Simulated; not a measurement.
# CH₂Cl₂GaN: what the fields show

```yaml
atoms:
  - { symbol: C, position_ang: [0.2333, 0.4165, 1.3639] }
  - { symbol: N, position_ang: [-0.3439, -0.5364, 0.7693] }
  - { symbol: Ga, position_ang: [-0.3101, -0.5339, -1.0913] }
  - { symbol: Cl, position_ang: [-1.2391, -2.0695, -2.2123] }
  - { symbol: Cl, position_ang: [0.6744, 1.0304, -2.1685] }
  - { symbol: H, position_ang: [0.2284, 0.4397, 2.4614] }
  - { symbol: H, position_ang: [0.7570, 1.2533, 0.8776] }
```

Geometry: PBE0-D4/def2-TZVP.

The calculation used RKS PBE0-D4/def2-TZVPP.

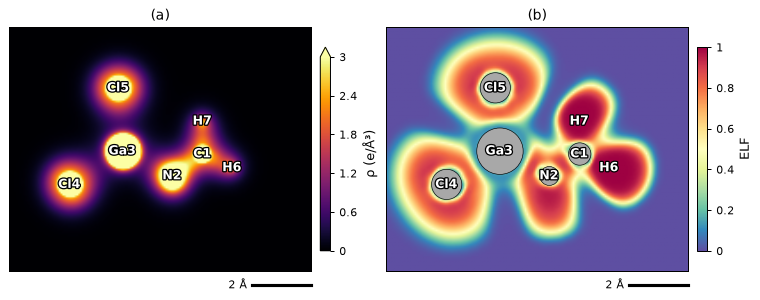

Figure 1. (a) electron density; (b) ELF on the molecular plane. Grey discs cover the atomic cores in the ELF map.

Q: What does the map show?

A:
- The section cuts through C, N, Ga, Cl and H sites.
- C–N (1.26 Å): the density is about 2.9 e/Å³ at the midpoint; the ELF peaks at about 0.90 between the atoms (a short, multiple covalent bond).
- Ga–N (1.86 Å): ρ at the midpoint is about 0.88 e/Å³; the ELF peaks at about 0.90 in the valence shell of N, 0.7 Å from its nucleus, and is about 0.35 at the midpoint.
- Ga–Cl (2.12 Å): ρ at the midpoint is about 0.77 e/Å³; the ELF peaks at about 0.80 in the valence shell of Cl, 0.8 Å from its nucleus, and is about 0.60 at the midpoint.
- C–H (1.10 Å): ρ at the midpoint is about 2.1 e/Å³; the ELF climbs to about 1 towards the hydrogen, as it does in any bond to H: an ordinary covalent bond to hydrogen.
- The ELF also peaks beside Cl4, N2 and Cl5, away from the bonds: lone-pair regions.

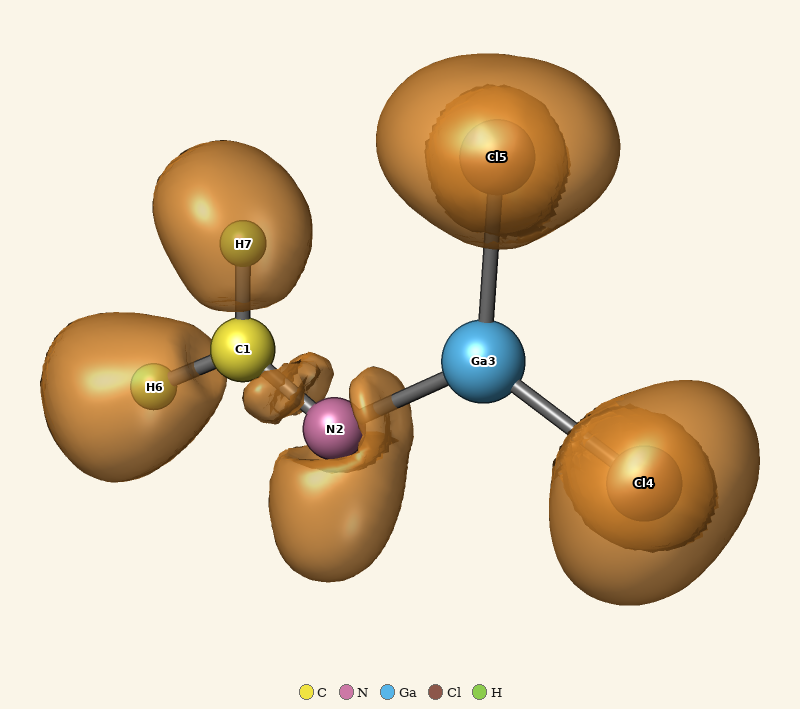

Figure 2. Isosurface of the electron localisation function at 0.8 (orange), seen at a tilt. Only the valence region is drawn (cores and ρ < 0.01 e/Å³ removed).

Q: What do the ELF domains correspond to?

A: The surface consists of one region between bonded C–N atoms (shared pairs), two regions around hydrogen nuclei, one lobe on N, pointing away from the bonds (lone pairs) and two regions wrapped around Cl (the valence shell of each).

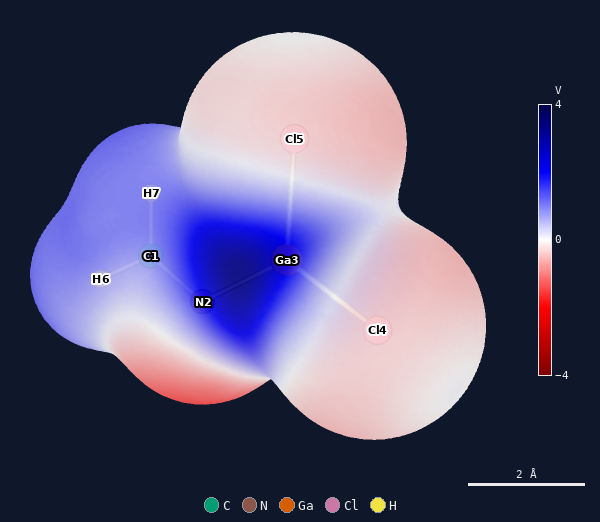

Figure 3. The electrostatic potential painted on the density surface at 0.002 e/bohr³, seen at a tilt; red is negative and blue positive.

Q: Describe the electrostatic potential map.

A: The most negative region (about −1.3 V, or −30 kcal/mol for a unit charge) lies over N2, the most positive (about +3.3 V, or +76 kcal/mol for a unit charge) over Ga3. N2 is a likely acceptor of a hydrogen bond.

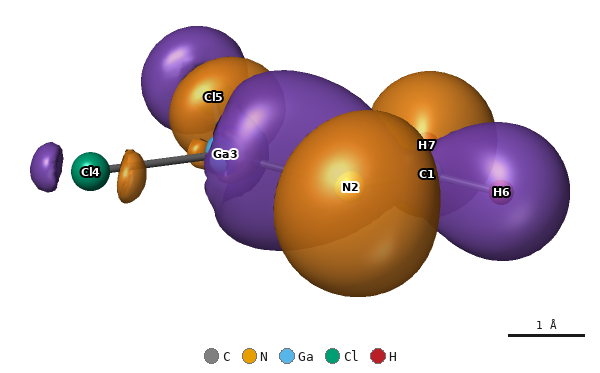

Figure 4. The HOMO at ±0.08 Å⁻³ᐟ² (orange and purple are the two phases), seen at an oblique angle.

Q: Where does this orbital lie, and at what energy?

A: Its weight (Hirshfeld) is mainly on N2 (about 55 %), C1 (about 15 %), Ga3 (about 10 %), H7 (about 10 %) and H6 (about 5 %); it is symmetric in the molecular plane (an in-plane orbital: σ, lone-pair or in-plane π type). Its energy is −7.53 eV.

Run time: the PBE0-D4/def2-TZVPP single point behind this (7 atoms in its input) needed 1.8 s of wall time on 4 threads of Intel Xeon Platinum 8581C. Command: `dft run in.yaml --threads 4 --pin off --events-out ev --progress --plain --max-ram 10444MiB`. The host was shared, so the time is rough. The program was a development build.
